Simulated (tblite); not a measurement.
# Geometry relaxation, with input and output: C7H16

The run: geometry relaxation of C7H16 (n-heptane). Method and program: GFN2-xTB geometry optimisation, gas phase (tblite 0.8.0).

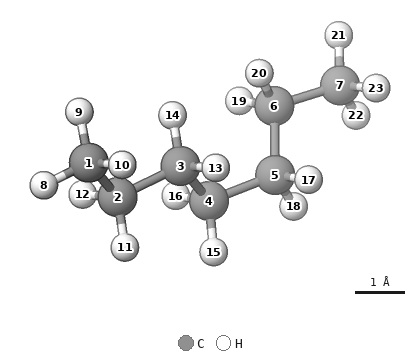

Figure 1. The structure as given in the input (ball-and-stick view, seen at a tilt; atoms are numbered from 1 in the order of the input).

**Key numbers**

```tsv
quantity	value
outcome	converged
total energy	−630.1436 eV
hardware	1 CPU thread, shared host
peak memory	0.19 GiB
```

**Input**
```
{"job": {"xc": "GFN2-xTB", "basis": "xTB", "kind": "relax"}, "charge": 0, "multiplicity": 1}
C      3.497300    -0.395600     0.155000
C      2.366300    -0.261800    -0.877000
C      1.049000     0.083000    -0.199100
C     -0.081300     0.216200    -1.246100
C     -1.414000     0.670000    -0.633700
C     -2.036200    -0.340700     0.321700
C     -3.402500     0.117100     0.795400
H      4.437000    -0.640000    -0.336800
H      3.272200    -1.183400     0.884600
H      3.627400     0.545800     0.703300
H      2.636300     0.503800    -1.599700
H      2.271400    -1.214800    -1.412200
H      1.136500     1.033900     0.353100
H      0.794900    -0.688200     0.529300
H      0.216000     0.941500    -2.003400
H     -0.222900    -0.751000    -1.735500
H     -1.272500     1.636400    -0.128500
H     -2.113600     0.845900    -1.467200
H     -2.126400    -1.312000    -0.161200
H     -1.381100    -0.474400     1.205100
H     -3.830200    -0.614200     1.495400
H     -4.094700     0.226900    -0.041700
H     -3.333500     1.082400     1.332900
```

The first line tells a small driver script what to run in tblite; the rest is the geometry in Å.

Command:
```bash
OMP_NUM_THREADS=1 python <driver script> task.json out
```

**What the program printed**
```
step      E/eV     max force
  0    -630.10511    0.722
  1    -630.13489    0.187
  2    -630.13897    0.107
  3    -630.14125    0.068
  4    -630.14197    0.055
  5    -630.14248    0.041
  6    -630.14279    0.036
  7    -630.14279    0.036
  8    -630.14290    0.022
  9    -630.14300    0.014
 10    -630.14303    0.013
 11    -630.14308    0.013
 12    -630.14311    0.013
 13    -630.14315    0.012
 14    -630.14318    0.011
 15    -630.14319    0.011
 16    -630.14322    0.012
 17    -630.14326    0.016
 18    -630.14331    0.018
 19    -630.14335    0.012
 20    -630.14338    0.010
 21    -630.14340    0.012
 22    -630.14342    0.011
 23    -630.14345    0.013
 24    -630.14347    0.009
 25    -630.14349    0.009
 26    -630.14350    0.010
 27    -630.14351    0.008
 28    -630.14352    0.006
 29    -630.14353    0.006
 30    -630.14353    0.006
 31    -630.14354    0.006
 32    -630.14355    0.006
 33    -630.14355    0.005
 34    -630.14356    0.004
 35    -630.14356    0.005
 36    -630.14357    0.005
 37    -630.14357    0.005
 38    -630.14357    0.004
```

**Trajectory as extended XYZ (Å, eV, eV/Å), 12 frames, from step=0 to step=38**
```
23
Properties=species:S:1:pos:R:3:forces:R:3 step=0 energy=-630.10511
C     3.4973   -0.3956    0.1550   -0.1340   0.0960   0.0930
C     2.3663   -0.2618   -0.8770    0.4150  -0.3460   0.4790
C     1.0490    0.0830   -0.1991   -0.4570   0.3860  -0.3150
C    -0.0813    0.2162   -1.2461    0.0630  -0.1160   0.6210
C    -1.4140    0.6700   -0.6337    0.0340   0.1790  -0.4210
C    -2.0362   -0.3407    0.3217    0.3910   0.0790   0.4890
C    -3.4025    0.1171    0.7954   -0.3530   0.2010   0.5450
H     4.4370   -0.6400   -0.3368   -0.0330   0.0070   0.0300
H     3.2722   -1.1834    0.8846    0.0270   0.2040  -0.2310
H     3.6274    0.5458    0.7033   -0.0340  -0.2470  -0.1580
H     2.6363    0.5038   -1.5997   -0.0270   0.1120  -0.0830
H     2.2714   -1.2148   -1.4122   -0.0510   0.1570   0.0430
H     1.1365    1.0339    0.3531    0.0520  -0.2500  -0.2150
H     0.7949   -0.6882    0.5293    0.0130  -0.0360  -0.0790
H     0.2160    0.9415   -2.0034    0.0620   0.0070  -0.0180
H    -0.2229   -0.7510   -1.7355    0.0120   0.0540  -0.0120
H    -1.2725    1.6364   -0.1285   -0.0180  -0.2510  -0.0200
H    -2.1136    0.8459   -1.4672    0.0890  -0.0430   0.2230
H    -2.1264   -1.3120   -0.1612    0.0090  -0.0560  -0.1290
H    -1.3811   -0.4744    1.2051   -0.2540   0.0770  -0.3720
H    -3.8302   -0.6142    1.4954    0.1040   0.1980  -0.2160
H    -4.0947    0.2269   -0.0417    0.1170   0.0450   0.1050
H    -3.3335    1.0824    1.3329   -0.0280  -0.4570  -0.3590
23
Properties=species:S:1:pos:R:3:forces:R:3 step=3 energy=-630.14125
C     3.4968   -0.3943    0.1569   -0.0090   0.0070  -0.0240
C     2.3744   -0.2659   -0.8651   -0.0430   0.0150  -0.0220
C     1.0404    0.0879   -0.2058    0.0500  -0.0240  -0.0070
C    -0.0810    0.2149   -1.2347   -0.0120  -0.0180  -0.0070
C    -1.4128    0.6716   -0.6398   -0.0280  -0.0310   0.0220
C    -2.0330   -0.3364    0.3285   -0.0010  -0.0120  -0.0220
C    -3.4078    0.1184    0.8053    0.0370  -0.0420  -0.0200
H     4.4346   -0.6393   -0.3346    0.0290  -0.0060  -0.0070
H     3.2726   -1.1770    0.8772   -0.0170  -0.0240   0.0110
H     3.6263    0.5391    0.6986    0.0090   0.0340   0.0150
H     2.6343    0.5036   -1.5978   -0.0110  -0.0030   0.0470
H     2.2692   -1.2089   -1.4093   -0.0140   0.0270   0.0360
H     1.1392    1.0274    0.3440    0.0290   0.0230  -0.0570
H     0.7951   -0.6870    0.5228   -0.0250  -0.0240  -0.0350
H     0.2182    0.9376   -1.9995    0.0310  -0.0160   0.0310
H    -0.2219   -0.7472   -1.7339    0.0020  -0.0040   0.0120
H    -1.2727    1.6272   -0.1288    0.0140  -0.0170   0.0350
H    -2.1130    0.8440   -1.4612   -0.0260  -0.0150   0.0090
H    -2.1252   -1.3086   -0.1642    0.0090   0.0550  -0.0260
H    -1.3853   -0.4709    1.1967    0.0150   0.0410  -0.0160
H    -3.8295   -0.6102    1.4917   -0.0350  -0.0330   0.0380
H    -4.0886    0.2294   -0.0357    0.0050   0.0260  -0.0020
H    -3.3351    1.0717    1.3223   -0.0090   0.0400  -0.0100
23
Properties=species:S:1:pos:R:3:forces:R:3 step=6 energy=-630.14279
C     3.4968   -0.3937    0.1562    0.0060   0.0010   0.0160
C     2.3731   -0.2651   -0.8646    0.0160  -0.0070   0.0020
C     1.0415    0.0867   -0.2067   -0.0250   0.0050   0.0100
C    -0.0817    0.2135   -1.2337    0.0010  -0.0070  -0.0040
C    -1.4140    0.6701   -0.6389    0.0070   0.0170  -0.0090
C    -2.0331   -0.3363    0.3280    0.0040  -0.0050   0.0130
C    -3.4068    0.1159    0.8060   -0.0250   0.0160   0.0140
H     4.4359   -0.6395   -0.3346   -0.0060   0.0030   0.0010
H     3.2713   -1.1775    0.8765   -0.0030   0.0020  -0.0030
H     3.6268    0.5404    0.6988    0.0050   0.0000  -0.0010
H     2.6332    0.5043   -1.5942    0.0010   0.0340  -0.0090
H     2.2674   -1.2070   -1.4065   -0.0060  -0.0270  -0.0110
H     1.1424    1.0286    0.3376    0.0100   0.0180  -0.0120
H     0.7930   -0.6890    0.5189   -0.0090  -0.0170   0.0090
H     0.2212    0.9357   -1.9962    0.0110   0.0070  -0.0040
H    -0.2216   -0.7478   -1.7329   -0.0060  -0.0280  -0.0040
H    -1.2715    1.6240   -0.1256    0.0060   0.0010   0.0210
H    -2.1155    0.8425   -1.4595   -0.0110   0.0000   0.0060
H    -2.1242   -1.3046   -0.1677    0.0040  -0.0220  -0.0280
H    -1.3838   -0.4668    1.1946    0.0220   0.0090   0.0060
H    -3.8321   -0.6118    1.4938    0.0000   0.0070  -0.0050
H    -4.0871    0.2318   -0.0349   -0.0050  -0.0050  -0.0100
H    -3.3360    1.0726    1.3195    0.0020  -0.0030   0.0020
23
Properties=species:S:1:pos:R:3:forces:R:3 step=10 energy=-630.14303
C     3.4969   -0.3936    0.1568   -0.0050   0.0010  -0.0050
C     2.3735   -0.2653   -0.8648   -0.0070   0.0020  -0.0030
C     1.0407    0.0867   -0.2063    0.0070  -0.0050  -0.0050
C    -0.0818    0.2130   -1.2343   -0.0020  -0.0040  -0.0010
C    -1.4138    0.6707   -0.6390   -0.0020  -0.0050   0.0060
C    -2.0330   -0.3366    0.3283    0.0020  -0.0010  -0.0050
C    -3.4077    0.1165    0.8062    0.0090  -0.0050  -0.0060
H     4.4357   -0.6393   -0.3345    0.0010   0.0000   0.0010
H     3.2710   -1.1775    0.8765   -0.0020   0.0000   0.0020
H     3.6272    0.5406    0.6989    0.0020   0.0020   0.0020
H     2.6331    0.5061   -1.5942   -0.0060  -0.0010   0.0120
H     2.2672   -1.2082   -1.4070    0.0020   0.0080   0.0020
H     1.1430    1.0297    0.3366    0.0010  -0.0010  -0.0130
H     0.7924   -0.6898    0.5194   -0.0030   0.0040  -0.0010
H     0.2220    0.9359   -1.9963    0.0050  -0.0090   0.0010
H    -0.2220   -0.7493   -1.7329   -0.0030  -0.0020   0.0040
H    -1.2710    1.6240   -0.1242    0.0060  -0.0060   0.0080
H    -2.1163    0.8426   -1.4590   -0.0050   0.0050   0.0090
H    -2.1238   -1.3054   -0.1693    0.0050   0.0100  -0.0020
H    -1.3823   -0.4662    1.1947    0.0020   0.0030  -0.0080
H    -3.8323   -0.6115    1.4938   -0.0060   0.0030   0.0010
H    -4.0874    0.2314   -0.0355    0.0000  -0.0010   0.0000
H    -3.3359    1.0728    1.3198   -0.0010   0.0020   0.0000
23
Properties=species:S:1:pos:R:3:forces:R:3 step=13 energy=-630.14315
C     3.4964   -0.3934    0.1567    0.0030  -0.0010   0.0050
C     2.3730   -0.2653   -0.8650    0.0040   0.0000   0.0080
C     1.0406    0.0860   -0.2068   -0.0090   0.0030  -0.0020
C    -0.0822    0.2119   -1.2346   -0.0010   0.0000   0.0030
C    -1.4138    0.6706   -0.6384    0.0050   0.0040  -0.0030
C    -2.0326   -0.3369    0.3280    0.0000   0.0040   0.0010
C    -3.4073    0.1163    0.8058   -0.0040   0.0000   0.0040
H     4.4355   -0.6392   -0.3341   -0.0030  -0.0010   0.0000
H     3.2704   -1.1773    0.8767   -0.0010   0.0040  -0.0020
H     3.6278    0.5407    0.6991   -0.0050  -0.0030  -0.0030
H     2.6320    0.5076   -1.5926   -0.0020  -0.0010  -0.0020
H     2.2674   -1.2080   -1.4072    0.0040   0.0040  -0.0060
H     1.1437    1.0303    0.3336   -0.0040  -0.0040  -0.0020
H     0.7915   -0.6896    0.5196    0.0030   0.0070   0.0020
H     0.2233    0.9344   -1.9963   -0.0050  -0.0100  -0.0040
H    -0.2229   -0.7509   -1.7324   -0.0040   0.0030   0.0020
H    -1.2695    1.6227   -0.1217    0.0060  -0.0040   0.0000
H    -2.1176    0.8438   -1.4570    0.0030   0.0100   0.0040
H    -2.1226   -1.3047   -0.1708    0.0010  -0.0020   0.0030
H    -1.3808   -0.4653    1.1936   -0.0030  -0.0060   0.0000
H    -3.8334   -0.6106    1.4938    0.0020   0.0000  -0.0020
H    -4.0875    0.2310   -0.0359    0.0070   0.0010   0.0020
H    -3.3360    1.0729    1.3198    0.0010  -0.0060  -0.0090
23
Properties=species:S:1:pos:R:3:forces:R:3 step=17 energy=-630.14326
C     3.4963   -0.3933    0.1572   -0.0070   0.0010  -0.0060
C     2.3730   -0.2652   -0.8643   -0.0060   0.0030  -0.0150
C     1.0397    0.0857   -0.2074    0.0130  -0.0010   0.0030
C    -0.0830    0.2105   -1.2347   -0.0010  -0.0030  -0.0070
C    -1.4130    0.6713   -0.6379   -0.0050  -0.0020   0.0090
C    -2.0323   -0.3368    0.3278    0.0020  -0.0090   0.0000
C    -3.4070    0.1158    0.8056    0.0060  -0.0010  -0.0080
H     4.4349   -0.6395   -0.3339    0.0020  -0.0020   0.0010
H     3.2695   -1.1766    0.8771   -0.0010  -0.0060   0.0070
H     3.6271    0.5408    0.6990    0.0010   0.0070   0.0050
H     2.6308    0.5085   -1.5915    0.0050   0.0030  -0.0010
H     2.2688   -1.2066   -1.4089    0.0000  -0.0030   0.0010
H     1.1429    1.0306    0.3311   -0.0040   0.0100   0.0070
H     0.7913   -0.6880    0.5208   -0.0010  -0.0050   0.0050
H     0.2231    0.9307   -1.9979   -0.0030   0.0040  -0.0090
H    -0.2251   -0.7522   -1.7315   -0.0050  -0.0110   0.0010
H    -1.2663    1.6214   -0.1192    0.0070   0.0100   0.0040
H    -2.1179    0.8478   -1.4545    0.0030   0.0070  -0.0040
H    -2.1216   -1.3045   -0.1713   -0.0030  -0.0010  -0.0010
H    -1.3804   -0.4663    1.1929   -0.0020  -0.0030   0.0060
H    -3.8338   -0.6104    1.4935    0.0020  -0.0050   0.0020
H    -4.0861    0.2308   -0.0364   -0.0060  -0.0020  -0.0090
H    -3.3355    1.0725    1.3179    0.0020   0.0100   0.0070
23
Properties=species:S:1:pos:R:3:forces:R:3 step=20 energy=-630.14338
C     3.4954   -0.3931    0.1576   -0.0040   0.0010  -0.0030
C     2.3727   -0.2647   -0.8648   -0.0010   0.0030  -0.0030
C     1.0393    0.0856   -0.2078    0.0000   0.0030  -0.0050
C    -0.0840    0.2085   -1.2356    0.0010  -0.0010   0.0010
C    -1.4121    0.6722   -0.6363    0.0050  -0.0010   0.0030
C    -2.0317   -0.3376    0.3278    0.0000   0.0020  -0.0010
C    -3.4065    0.1153    0.8049    0.0010   0.0030  -0.0030
H     4.4341   -0.6402   -0.3334   -0.0010   0.0020   0.0060
H     3.2684   -1.1762    0.8781    0.0000   0.0030  -0.0040
H     3.6263    0.5415    0.6991    0.0020  -0.0030  -0.0010
H     2.6302    0.5103   -1.5907    0.0080   0.0020  -0.0010
H     2.2704   -1.2055   -1.4109   -0.0070  -0.0010   0.0060
H     1.1413    1.0321    0.3290   -0.0010  -0.0020  -0.0010
H     0.7911   -0.6864    0.5228    0.0030   0.0000  -0.0100
H     0.2220    0.9265   -2.0013   -0.0040  -0.0010   0.0010
H    -0.2285   -0.7553   -1.7301    0.0000  -0.0040   0.0080
H    -1.2612    1.6210   -0.1155    0.0020  -0.0030   0.0010
H    -2.1175    0.8539   -1.4518    0.0060  -0.0020   0.0050
H    -2.1208   -1.3050   -0.1722   -0.0030   0.0030  -0.0030
H    -1.3802   -0.4682    1.1932   -0.0050   0.0000   0.0010
H    -3.8336   -0.6107    1.4932    0.0040   0.0050  -0.0040
H    -4.0850    0.2301   -0.0380   -0.0030  -0.0050   0.0000
H    -3.3347    1.0730    1.3162   -0.0020  -0.0030   0.0050
23
Properties=species:S:1:pos:R:3:forces:R:3 step=24 energy=-630.14347
C     3.4942   -0.3927    0.1575    0.0070   0.0000   0.0050
C     2.3726   -0.2635   -0.8658    0.0070   0.0000   0.0040
C     1.0393    0.0862   -0.2091    0.0010   0.0020   0.0000
C    -0.0845    0.2068   -1.2360    0.0010   0.0010   0.0020
C    -1.4104    0.6727   -0.6346   -0.0010   0.0020  -0.0010
C    -2.0313   -0.3377    0.3276   -0.0030   0.0030   0.0010
C    -3.4061    0.1156    0.8036   -0.0050  -0.0020   0.0040
H     4.4334   -0.6403   -0.3318    0.0040   0.0000  -0.0030
H     3.2670   -1.1755    0.8781   -0.0070  -0.0010  -0.0010
H     3.6260    0.5415    0.6992   -0.0020   0.0040   0.0010
H     2.6318    0.5119   -1.5906    0.0010  -0.0040  -0.0050
H     2.2696   -1.2048   -1.4110   -0.0020   0.0040  -0.0020
H     1.1397    1.0328    0.3275    0.0030   0.0020  -0.0020
H     0.7919   -0.6855    0.5218    0.0030  -0.0040  -0.0050
H     0.2201    0.9231   -2.0037   -0.0010  -0.0040  -0.0020
H    -0.2309   -0.7585   -1.7270    0.0030   0.0010   0.0030
H    -1.2568    1.6202   -0.1124    0.0020  -0.0020   0.0040
H    -2.1158    0.8578   -1.4489   -0.0030  -0.0020  -0.0010
H    -2.1212   -1.3045   -0.1735    0.0000   0.0030  -0.0030
H    -1.3814   -0.4698    1.1939   -0.0010  -0.0020   0.0000
H    -3.8326   -0.6102    1.4921   -0.0030  -0.0050   0.0030
H    -4.0849    0.2286   -0.0392    0.0010   0.0040   0.0020
H    -3.3346    1.0728    1.3160   -0.0030   0.0010  -0.0050
23
Properties=species:S:1:pos:R:3:forces:R:3 step=27 energy=-630.14351
C     3.4944   -0.3925    0.1580   -0.0030   0.0010  -0.0050
C     2.3733   -0.2629   -0.8658   -0.0030   0.0010  -0.0070
C     1.0396    0.0867   -0.2098    0.0070  -0.0010   0.0020
C    -0.0848    0.2060   -1.2360    0.0010   0.0000  -0.0010
C    -1.4097    0.6732   -0.6337   -0.0040  -0.0020   0.0040
C    -2.0315   -0.3375    0.3276   -0.0010  -0.0040   0.0000
C    -3.4064    0.1154    0.8035    0.0010  -0.0020  -0.0010
H     4.4335   -0.6404   -0.3314    0.0030   0.0000   0.0020
H     3.2654   -1.1752    0.8779    0.0000  -0.0010   0.0020
H     3.6255    0.5420    0.6994    0.0020   0.0010   0.0030
H     2.6328    0.5121   -1.5911    0.0020  -0.0020  -0.0010
H     2.2691   -1.2037   -1.4114    0.0040   0.0000   0.0000
H     1.1393    1.0335    0.3264    0.0030   0.0040   0.0020
H     0.7928   -0.6855    0.5207    0.0020  -0.0020   0.0020
H     0.2190    0.9205   -2.0054    0.0020   0.0000  -0.0040
H    -0.2319   -0.7601   -1.7249    0.0020  -0.0030   0.0000
H    -1.2541    1.6194   -0.1101    0.0000   0.0030   0.0020
H    -2.1154    0.8598   -1.4473   -0.0020   0.0010  -0.0010
H    -2.1214   -1.3037   -0.1745   -0.0010   0.0010  -0.0020
H    -1.3821   -0.4709    1.1942    0.0010   0.0000  -0.0010
H    -3.8325   -0.6106    1.4920   -0.0050  -0.0030   0.0030
H    -4.0847    0.2284   -0.0396   -0.0040   0.0020   0.0000
H    -3.3350    1.0728    1.3151   -0.0040   0.0050   0.0020
23
Properties=species:S:1:pos:R:3:forces:R:3 step=31 energy=-630.14354
C     3.4943   -0.3922    0.1577    0.0030   0.0000   0.0030
C     2.3737   -0.2624   -0.8666    0.0040  -0.0010   0.0030
C     1.0404    0.0872   -0.2100   -0.0040   0.0010  -0.0030
C    -0.0847    0.2057   -1.2359   -0.0010   0.0000   0.0020
C    -1.4097    0.6733   -0.6331    0.0030   0.0020  -0.0030
C    -2.0320   -0.3376    0.3277   -0.0010   0.0030   0.0000
C    -3.4070    0.1153    0.8036   -0.0030   0.0020   0.0010
H     4.4340   -0.6404   -0.3305   -0.0010   0.0000   0.0010
H     3.2645   -1.1750    0.8777    0.0000   0.0010  -0.0020
H     3.6256    0.5420    0.6998   -0.0010  -0.0020  -0.0020
H     2.6339    0.5120   -1.5921   -0.0010   0.0020  -0.0020
H     2.2694   -1.2035   -1.4117    0.0030  -0.0010  -0.0030
H     1.1400    1.0342    0.3263    0.0020  -0.0040  -0.0020
H     0.7939   -0.6857    0.5201    0.0030   0.0050   0.0010
H     0.2187    0.9193   -2.0066   -0.0010  -0.0020   0.0030
H    -0.2317   -0.7612   -1.7237    0.0000   0.0020   0.0010
H    -1.2532    1.6193   -0.1089   -0.0020  -0.0020  -0.0020
H    -2.1155    0.8606   -1.4466    0.0010   0.0020   0.0020
H    -2.1220   -1.3032   -0.1755   -0.0020  -0.0020   0.0010
H    -1.3825   -0.4715    1.1942   -0.0010  -0.0020  -0.0010
H    -3.8334   -0.6109    1.4922   -0.0010   0.0040  -0.0020
H    -4.0855    0.2287   -0.0395    0.0000  -0.0010   0.0020
H    -3.3362    1.0731    1.3150   -0.0010  -0.0050   0.0000
23
Properties=species:S:1:pos:R:3:forces:R:3 step=34 energy=-630.14356
C     3.4943   -0.3921    0.1577    0.0020   0.0000   0.0010
C     2.3743   -0.2622   -0.8672    0.0020  -0.0010  -0.0010
C     1.0408    0.0875   -0.2106    0.0040  -0.0020   0.0000
C    -0.0849    0.2053   -1.2357    0.0000  -0.0010   0.0000
C    -1.4094    0.6735   -0.6326   -0.0010   0.0000   0.0010
C    -2.0325   -0.3376    0.3277   -0.0010   0.0000  -0.0010
C    -3.4076    0.1153    0.8036    0.0000   0.0010  -0.0020
H     4.4343   -0.6404   -0.3296    0.0020  -0.0010  -0.0020
H     3.2640   -1.1746    0.8775   -0.0010  -0.0030   0.0010
H     3.6254    0.5419    0.7000   -0.0010   0.0040   0.0000
H     2.6346    0.5121   -1.5929   -0.0010   0.0000   0.0020
H     2.2706   -1.2034   -1.4124    0.0010   0.0010   0.0000
H     1.1408    1.0343    0.3258    0.0020   0.0010  -0.0030
H     0.7952   -0.6849    0.5202    0.0000   0.0010   0.0020
H     0.2184    0.9177   -2.0075   -0.0010   0.0020   0.0020
H    -0.2319   -0.7620   -1.7226   -0.0020  -0.0010   0.0010
H    -1.2524    1.6191   -0.1080    0.0000   0.0010   0.0010
H    -2.1154    0.8620   -1.4456    0.0000   0.0000  -0.0030
H    -2.1226   -1.3030   -0.1760   -0.0030   0.0010   0.0010
H    -1.3830   -0.4724    1.1940   -0.0020  -0.0010   0.0000
H    -3.8342   -0.6107    1.4921    0.0000   0.0000   0.0000
H    -4.0861    0.2286   -0.0393   -0.0020  -0.0010  -0.0020
H    -3.3372    1.0730    1.3150    0.0020   0.0010   0.0030
23
Properties=species:S:1:pos:R:3:forces:R:3 step=38 energy=-630.14357
C     3.4948   -0.3920    0.1578   -0.0010   0.0000  -0.0020
C     2.3751   -0.2622   -0.8677   -0.0020   0.0000   0.0010
C     1.0417    0.0874   -0.2110   -0.0020   0.0010   0.0010
C    -0.0849    0.2048   -1.2354    0.0000   0.0000   0.0010
C    -1.4094    0.6735   -0.6322    0.0010  -0.0010   0.0000
C    -2.0333   -0.3376    0.3275   -0.0010   0.0000   0.0000
C    -3.4083    0.1155    0.8035   -0.0010   0.0000   0.0010
H     4.4350   -0.6405   -0.3293    0.0000   0.0010   0.0010
H     3.2635   -1.1748    0.8773    0.0030   0.0020  -0.0010
H     3.6252    0.5423    0.7000    0.0010  -0.0030  -0.0010
H     2.6351    0.5123   -1.5933    0.0020   0.0000   0.0020
H     2.2716   -1.2033   -1.4130    0.0010   0.0000   0.0000
H     1.1420    1.0346    0.3247    0.0010   0.0020  -0.0020
H     0.7964   -0.6843    0.5207    0.0000  -0.0010   0.0010
H     0.2179    0.9172   -2.0074    0.0000   0.0000   0.0010
H    -0.2324   -0.7627   -1.7216   -0.0010   0.0010   0.0000
H    -1.2522    1.6190   -0.1073    0.0000  -0.0010   0.0000
H    -2.1151    0.8628   -1.4454    0.0020  -0.0010   0.0000
H    -2.1239   -1.3028   -0.1763   -0.0020   0.0000  -0.0010
H    -1.3839   -0.4732    1.1938   -0.0020   0.0000   0.0010
H    -3.8349   -0.6105    1.4919    0.0000  -0.0020   0.0000
H    -4.0870    0.2284   -0.0395    0.0010   0.0030   0.0010
H    -3.3377    1.0728    1.3157    0.0000   0.0000  -0.0030
```

Cost: the GFN2-xTB geometry optimisation behind this (23 atoms in its input) took 0.23 s of wall time on one thread of AMD EPYC 7R43. The machine was shared with other jobs.
